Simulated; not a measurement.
Run report: BSiH$_{2}$F (charge −1), single-point calculation

BSiH$_{2}$F, charge −1, multiplicity 2, computed with r2SCAN0/STO-3G, UKS.

The geometry is that of the parent species in another charge or spin state. The geometry comes from this level: GFN2-xTB.

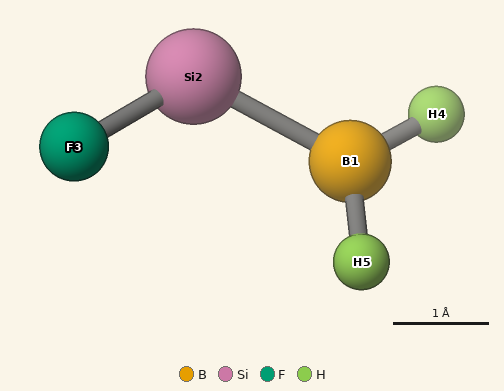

**Figure 1.** The structure as given in the input (ball-and-stick view, seen at a tilt; atoms are numbered from 1 in the order of the input).

### Input
```yaml
crystal:
  periodic: [false, false, false]
  atoms:
    - symbol: B
      position_ang: [0.234950, 0.685700, -0.124130]
    - symbol: Si
      position_ang: [-0.890020, -0.807470, -0.293660]
    - symbol: F
      position_ang: [-0.519870, -2.176130, 0.558950]
    - symbol: H
      position_ang: [-0.000350, 1.667090, -0.717680]
    - symbol: H
      position_ang: [1.175290, 0.630810, 0.576520]
basis:
  gaussian: {orbitals: STO-3G}
hamiltonian: {xc: {name: r2SCAN0}}
accuracy: high
total_charge: -1
magnetization: {spin_polarized: true, initial_magnetization: 1}
```

Launch command:
```bash
dft run run.yaml --threads 1 --pin off --max-ram 2610MiB --events-out events.jsonl --progress --plain --runs-dir runs
```

### The program's output
```
Functional definition: r2SCAN0
  name "r2SCAN0"
  parameter a = 0.25
  parameter k0 = 0.174
  parameter k1 = 0.065
  parameter a1 = 4.9479
  exchange = (1 - a)*r2scan_x(k0 = k0, k1 = k1, a1 = a1) + a*exact_x
  correlation = r2scan_c
380 factors; integrals over basis functions are off by at most 1.0e-8 eV
mean field evaluation 1: about -11145.2559 eV, gradient 3.6e1 eV
mean field evaluation 2: about -11138.2977 eV, gradient 3.9e1 eV
mean field evaluation 4: about -11155.3266 eV, gradient 4.6e0 eV
mean field evaluation 8: about -11155.4933 eV, gradient 2.5e-1 eV
mean field evaluation 16: about -11155.5290 eV, gradient 5.8e-2 eV
mean field evaluation 32: about -11155.5293 eV, gradient 5.8e-7 eV
mean field evaluation 64: about -11155.6398 eV, gradient 2.7e0 eV
mean field -11155.99573505 eV, -409.9752814576 hartree, gradient 2.0e-8 eV, S^2 0.753334; 6 other end points of the search recorded, 0 dependent functions left out
reference -11155.99573562 eV, -409.9752814787 hartree; 16, 15 occupied and 5, 6 virtual orbitals, 380 factors
Total energy: -11155.99573562 eV, -409.9752814787 hartree
```

### Summary

```tsv
quantity	value
outcome	converged
total energy	−409.975281 hartree
basis functions	21
⟨S²⟩	0.753
SCF solution under orbital rotations	stable
hardware	1 thread of Arm Neoverse V1, 24 GiB of memory available, shared host
wall time	16 s
peak memory	0.24 GiB
```
